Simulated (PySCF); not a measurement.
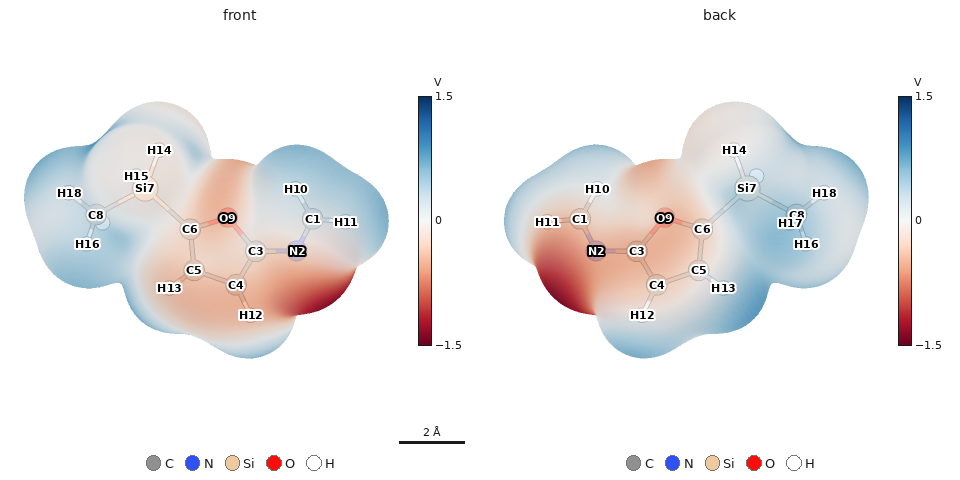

C₆H₉NOSi. The electrostatic potential painted on the density surface at 0.001 e/bohr³, seen from the front and from behind; red is negative and blue positive.

Geometry: GFN2-xTB.

All numbers below come from PySCF 2.14.0, PBE0/pcSseg-1, SCF density, gas phase, non-relativistic.

```xyz
18

C     3.8011    0.5158   -0.2658
N     3.1733   -0.5823   -0.2076
C     1.8215   -0.6636   -0.2327
C     1.0611   -1.8100   -0.1637
C    -0.2776   -1.3932   -0.2188
C    -0.2710   -0.0223   -0.3196
Si   -1.6297    1.2676   -0.4421
C    -3.2942    0.3699   -0.3114
O     1.0033    0.4215   -0.3279
H     3.3342    1.4984   -0.3419
H     4.8790    0.4721   -0.2370
H     1.4419   -2.8069   -0.0842
H    -1.1482   -2.0167   -0.1893
H    -1.5138    1.9648   -1.7298
H    -1.4627    2.2326    0.6520
H    -3.3749   -0.1931    0.6140
H    -3.4350   -0.3253   -1.1339
H    -4.1171    1.0770   -0.3370
```

Q: Where is the surface potential most negative and most positive?

A: The most negative region (about −1.4 V) lies over N2, the most positive (about +0.8 V) over Si7 and H13. N2 is a likely acceptor of a hydrogen bond.

Q: What dipole moment does the calculation give?

A: Its dipole moment is 1.42 D.

The PBE0/pcSseg-1 NMR shielding run behind this (18 atoms in its input) took 86 s (wall time) on one thread of Arm Neoverse N1, with a peak memory of 0.92 GiB. The host was shared with other jobs, which can slow a run.
